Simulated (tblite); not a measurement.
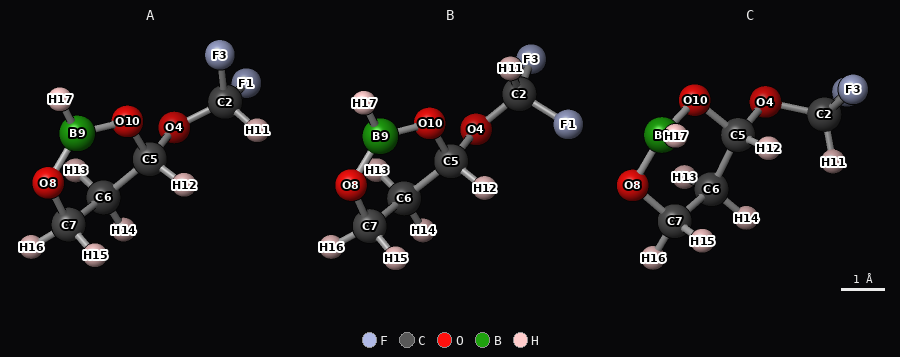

3 geometries from one relaxation of C4H7BF2O3, in shuffled order. A ball-and-stick model, seen from a free direction.

All numbers below come from tblite, GFN2-xTB geometry optimisation, gas phase. 

Put them in the order of the run, from the start to the converged end.

Answer. C, A, B. They are steps 0, 100, 185, at +215.3 kJ/mol, +10.7 kJ/mol relative to the last. The largest move after the best rigid fit is that of H11, 2.52 Å. By element the largest moves are H 2.52 Å, F 2.04 Å, O 1.01 Å, C 0.70 Å, B 0.43 Å. Some distances before and after: O8–B9 1.472 → 1.341 Å, B9–O10 1.467 → 1.364 Å, C2–O4 1.409 → 1.354 Å, C2–F3 1.385 → 1.336 Å. Among the angles between lasting bonds that change: C7–O8–B9 107.8° → 120.3°, C5–O10–B9 108.6° → 120.1°, O8–B9–O10 116.0° → 123.7°. Among other motions, torsion angles change about C2–O4 by about 90°, O4–C5 by about 85°, B9–O10 by about 75°. After 185 geometry steps the energy has fallen by 215.3 kJ/mol. Cost: 2.1 s on 1 thread of Arm Neoverse N1 (shared host).
